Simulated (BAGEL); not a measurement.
# HF/aug-cc-pVDZ (density fitting with qzvpp-jkfit) run of BF3 (boron trifluoride)

What is the vertical electron affinity of BF3 (boron trifluoride) at HF/aug-cc-pVDZ (density fitting with qzvpp-jkfit)? 

Program for the calculation: BAGEL 1.2.2.

9 further runs of the same task are left out: 9 set aside as unsound or not needed.

### 1 The molecule

BF3: 4 atoms, total charge 0, spin state singlet. SMILES: `FB(F)F`. The coordinates come from a GFN2-xTB relaxation.

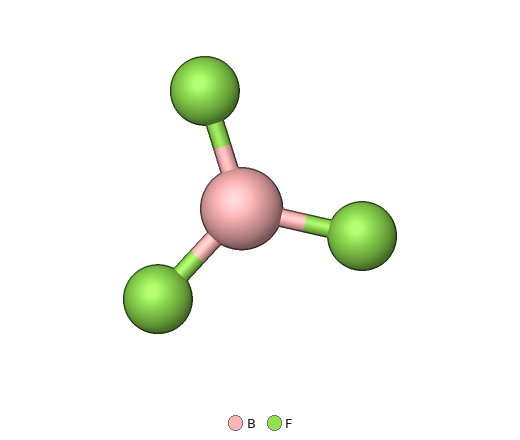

The structure, seen from a chosen angle (boron pink, fluorine green).

### 2 A single-point energy at HF/aug-cc-pVDZ (density fitting with qzvpp-jkfit)

Contents of input.json:

```json
{ "bagel" : [

{
  "title" : "molecule",
  "basis" : "aug-cc-pvdz.json",
  "df_basis" : "qzvpp-jkfit",
  "angstrom" : true,
  "geometry" : [
    { "atom" : "B", "xyz" : [       0.000110,       0.000040,      -0.000210 ] },
    { "atom" : "F", "xyz" : [       1.300290,      -0.027650,       0.013460 ] },
    { "atom" : "F", "xyz" : [      -0.626240,       1.139760,      -0.017260 ] },
    { "atom" : "F", "xyz" : [      -0.674160,      -1.112140,       0.004010 ] }
  ]
},

{ "title" : "hf" },

{ "title" : "print", "file" : "orbitals.molden", "orbitals" : true }

]}
```

The basis set aug-cc-pVDZ is read from a file made from the Basis Set Exchange's data (not shown).

The run is started by

```console
$ BAGEL_NUM_THREADS=1 BAGEL input.json > input.out
```

The program printed:

```text
* using 1 threads per process

  ===============================================================
  ===============================================================

  *** Geometry ***

  { "atom" : "B", "xyz" : [      0.000208,      0.000076,     -0.000397 ] },
  { "atom" : "F", "xyz" : [      2.457192,     -0.052251,      0.025436 ] },
  { "atom" : "F", "xyz" : [     -1.183422,      2.153834,     -0.032617 ] },
  { "atom" : "F", "xyz" : [     -1.273978,     -2.101640,      0.007578 ] },

  Number of auxiliary basis functions:      306

  Since a DF basis is specified, we compute 2- and 3-index integrals:
    o Being stored without compression. Storage requirement is 0.021 GB

  Number of basis functions:       92
  Number of electrons      :       32

    * METHOD: MOLECULE                             0.10

  *** RHF ***

  === Nuclear Repulsion ===
   112.0111739615

      * DIIS with orbital gradients will be used.

  === RHF iteration (aug-cc-pvdz.json) ===
      0       -322.88793938          0.01995740           0.03
      1       -323.11207442          0.01438145           0.02
      2       -323.22139847          0.00139887           0.02
      3       -323.22231523          0.00021819           0.02
      4       -323.22233838          0.00004433           0.02
      5       -323.22233993          0.00000665           0.03
      6       -323.22233998          0.00000159           0.03
      7       -323.22233998          0.00000022           0.03
      8       -323.22233998          0.00000005           0.03
      9       -323.22233998          0.00000001           0.03
     10       -323.22233998          0.00000001           0.03
    * SCF iteration converged.

    * Permanent dipole moment:
           (   -0.000439,    -0.000140,     0.000605) a.u.

    * METHOD: HF                                   0.36

    * METHOD: PRINT                                0.02

  ===============================================================
```

Wall time 0.6 s (1 thread of Arm Neoverse V1, shared host).

### 3 The doublet anion

input.json, as its differences from that of step 2:

```diff
@@ -6,3 +6,3 @@
   "df_basis" : "qzvpp-jkfit",
-  "angstrom" : true,
+  "angstrom" : "true",
   "geometry" : [
@@ -15,5 +15,13 @@
 
-{ "title" : "hf" },
+{
+  "title" : "uhf",
+  "charge" : -1,
+  "nopen" : 1
+},
 
-{ "title" : "print", "file" : "orbitals.molden", "orbitals" : true }
+{
+  "title" : "print",
+  "file" : "orbitals.molden",
+  "orbitals" : "true"
+}
```

The basis set aug-cc-pVDZ is read from a file made from the Basis Set Exchange's data (not shown).

The run is started by

```console
$ BAGEL_NUM_THREADS=1 BAGEL input.json > input.out
```

The program printed:

```text
* using 1 threads per process

  ===============================================================
  ===============================================================

  *** Geometry ***

  { "atom" : "B", "xyz" : [      0.000208,      0.000076,     -0.000397 ] },
  { "atom" : "F", "xyz" : [      2.457192,     -0.052251,      0.025436 ] },
  { "atom" : "F", "xyz" : [     -1.183422,      2.153834,     -0.032617 ] },
  { "atom" : "F", "xyz" : [     -1.273978,     -2.101640,      0.007578 ] },

  Number of auxiliary basis functions:      306

  Since a DF basis is specified, we compute 2- and 3-index integrals:
    o Being stored without compression. Storage requirement is 0.021 GB

  Number of basis functions:       92
  Number of electrons      :       32

    * METHOD: MOLECULE                             0.10

  *** Open-shell HF ***

  === Nuclear Repulsion ===
   112.0111739615

      * DIIS with orbital gradients will be used.

  === UHF iteration (aug-cc-pvdz.json) ===
      0       -322.55509592          0.04622725           0.06
      1       -322.95993689          0.03788418           0.06
      2       -323.10676675          0.01854376           0.05
      3       -323.17105601          0.00233009           0.05
      4       -323.17312945          0.00077787           0.05
      5       -323.17361151          0.00016607           0.05
      6       -323.17366344          0.00002639           0.06
      7       -323.17366517          0.00000449           0.05
      8       -323.17366529          0.00000166           0.05
      9       -323.17366531          0.00000158           0.05
     10       -323.17366531          0.00000158           0.05
     11       -323.17366531          0.00000158           0.06
     12       -323.17366529          0.00000152           0.06
     13       -323.17366514          0.00000119           0.06
     14       -323.17366507          0.00000089           0.06
     15       -323.17366504          0.00000078           0.06
     16       -323.17366504          0.00000066           0.06
     17       -323.17366504          0.00000054           0.06
     18       -323.17366504          0.00000045           0.06
     19       -323.17366504          0.00000028           0.06
     20       -323.17366504          0.00000020           0.06
     21       -323.17366504          0.00000017           0.06
     22       -323.17366504          0.00000017           0.05
     23       -323.17366504          0.00000017           0.05
     24       -323.17366504          0.00000017           0.05
     25       -323.17366504          0.00000017           0.05
     26       -323.17366504          0.00000016           0.06
     27       -323.17366504          0.00000016           0.06
     28       -323.17366504          0.00000013           0.05
     29       -323.17366504          0.00000006           0.05
     30       -323.17366504          0.00000002           0.06
     31       -323.17366504          0.00000001           0.05
    * SCF iteration converged.

    * S^2 (UHF) is 0.7503

    * Permanent dipole moment:
           (    0.003553,     0.002509,     0.095678) a.u.

    * METHOD: UHF                                  1.85

    * METHOD: PRINT                                0.02

  ===============================================================
```

Run time: 2.1 s. Hardware: 1 thread of Arm Neoverse V1, shared host.

### 4 Outcome

At HF/aug-cc-pVDZ (density fitting with qzvpp-jkfit):

| quantity | value |
| --- | --- |
| singlet BF3: total energy | -323.22234 Eh |
| singlet BF3: dipole moment | 0.00 D |
| singlet BF3: HOMO energy | -18.08 eV |
| singlet BF3: LUMO energy | 1.34 eV |
| singlet BF3: HOMO–LUMO gap | 19.41 eV |
| doublet anion: total energy | -323.17367 Eh |
| doublet anion: ⟨S²⟩ | 0.750 |
| vertical electron affinity (to the doublet anion) | -1.325 eV |

In words: The anion lies 1.32 eV (128 kJ/mol) above the neutral: the electron isn't bound at this level, and such a value depends on the basis. Hartree–Fock misses the correlation that binds many anions.
